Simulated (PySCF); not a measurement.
**C$_{7}$H$_{12}$O$_{2}$Si: density, localisation and related maps**

```csv
atom,x (Å),y (Å),z (Å)
C,2.7278,1.2038,-0.8771
C,2.4982,0.1865,-0.0689
C,1.7617,-1.0556,-0.4561
C,0.5400,-1.2920,0.4329
C,-0.4686,-0.1570,0.3161
O,-1.5940,-0.4874,1.1414
C,-2.6515,0.4105,0.9618
C,-2.8740,0.6900,-0.5163
O,-3.8630,1.2126,-0.9620
Si,-1.2595,0.1279,-1.4076
H,2.3887,1.1990,-1.9003
H,3.2703,2.0770,-0.5577
H,2.8517,0.2111,0.9542
H,1.4477,-0.9887,-1.5002
H,2.4339,-1.9123,-0.3542
H,0.8508,-1.3872,1.4760
H,0.0477,-2.2234,0.1487
H,-0.0103,0.7694,0.7031
H,-3.5371,-0.0216,1.4314
H,-2.4363,1.3810,1.4426
H,-0.6633,1.2007,-2.1949
H,-1.4712,-1.1252,-2.1269
```

Geometry: GFN2-xTB.

Computed with PBE0/pcSseg-1, SCF density, gas phase, non-relativistic in PySCF 2.14.0.

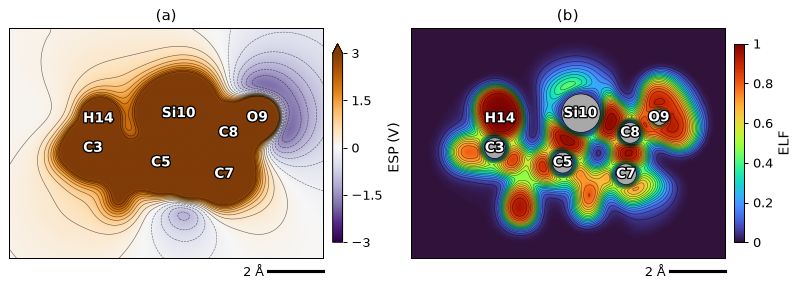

Figure 1. (a) molecular electrostatic potential; (b) ELF on the plane of atoms C5, Si10 and C8. Grey discs cover the atomic cores in the ELF map.

Interpret the plot.

The plane passes through C, O, Si and H nuclei.
C–O (1.20 Å): the ELF peaks at about 0.85 between the atoms; a multiple bond.
C–Si (1.92 Å): the ELF peaks at about 0.95 between the atoms, as expected for a covalent bond.
C–H (1.09 Å): the ELF climbs to about 1 towards the hydrogen, as it does in any bond to H: an ordinary covalent bond to hydrogen.
C–C (1.52 Å): the ELF peaks at about 0.95 between the atoms (a shared electron pair).
The ELF also peaks beside O6 and O9, away from the bonds: lone-pair regions.
In this plane, outside the dense part of the molecule, the potential is most negative (−1.8 V) near O9.

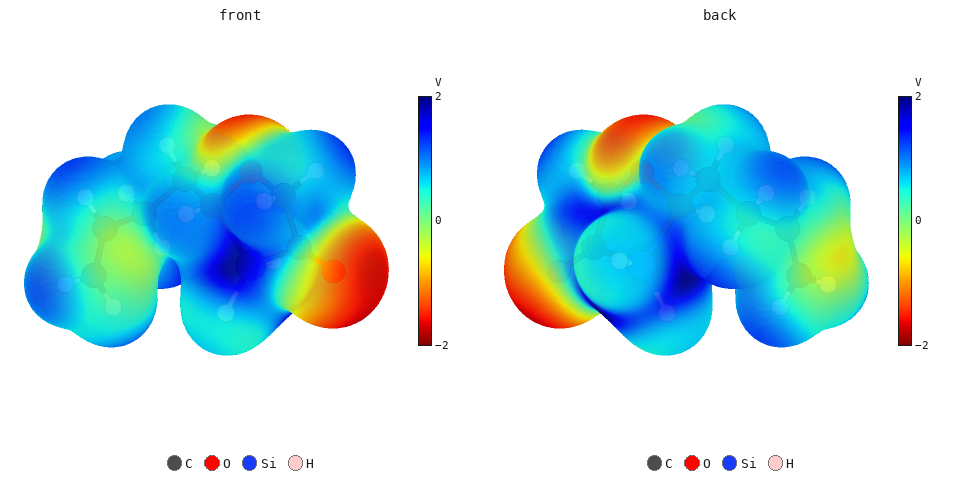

Figure 2. The electrostatic potential painted on the density surface at 0.004 e/bohr³, seen from the front and from behind; the colour scale runs from red (negative) to blue (positive).

Where is the surface potential most negative and most positive?

The most negative region (about −1.7 V, or −39 kcal/mol for a unit charge) lies over O9, the most positive (about +1.9 V, or +44 kcal/mol for a unit charge) over Si10. O9 is a likely acceptor of a hydrogen bond.

The PBE0/pcSseg-1 NMR shielding run behind this (22 atoms in its input) needed 70 s of wall time on one thread of Arm Neoverse V2, with a peak memory of 1.1 GiB. The host was shared, so the time is rough.
